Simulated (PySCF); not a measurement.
# C3H5AlS: the cost of one run

Computed with PySCF 2.14.0, with density-fitted response routines of our own, on a single molecule in the gas phase. Atoms count from 0, in the outputs and in this text.

**1. Starting geometry**

10 atoms, charge 0, multiplicity 1; geometry from: GFN2-xTB. The atoms were then displaced at random by about 0.01 Å, so the start is not that level's minimum.

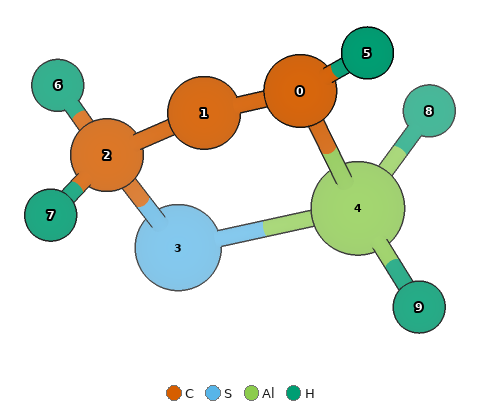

As it starts; carbon orange, sulfur blue, aluminium green, hydrogen teal, atoms numbered.

**2. Geometry optimisation at PBE0-D3(BJ)/def2-SVP**

The job: settings as JSON, then the geometry in Å.

```
{"job": {"xc": "PBE0", "basis": "def2-SVP", "d3": "d3bj", "grid": 1, "shake": 0.01, "kind": "geom"}, "charge": 0, "multiplicity": 1}
C     -0.681910     1.312730     0.290340
C     -0.971050     0.158660     0.126130
C     -0.959610    -1.249530    -0.109240
S      0.892630    -1.705890    -0.358370
Al     1.497160     0.397640    -0.108140
H     -0.804470     2.378590     0.459580
H     -1.474670    -1.530780    -1.001220
H     -1.293710    -1.807310     0.749390
H      1.782070     1.220640    -1.355380
H      2.063990     0.804320     1.285840
```

Started as:

```
OMP_NUM_THREADS=1 python probes_run.py task.json out
```

This one command runs all jobs of the session in turn.

**Question.** How long does this first job take on 1 thread of AMD EPYC 7R43, shared host, and how much memory does it need?

About 33 s, with a peak of 0.43 GiB.
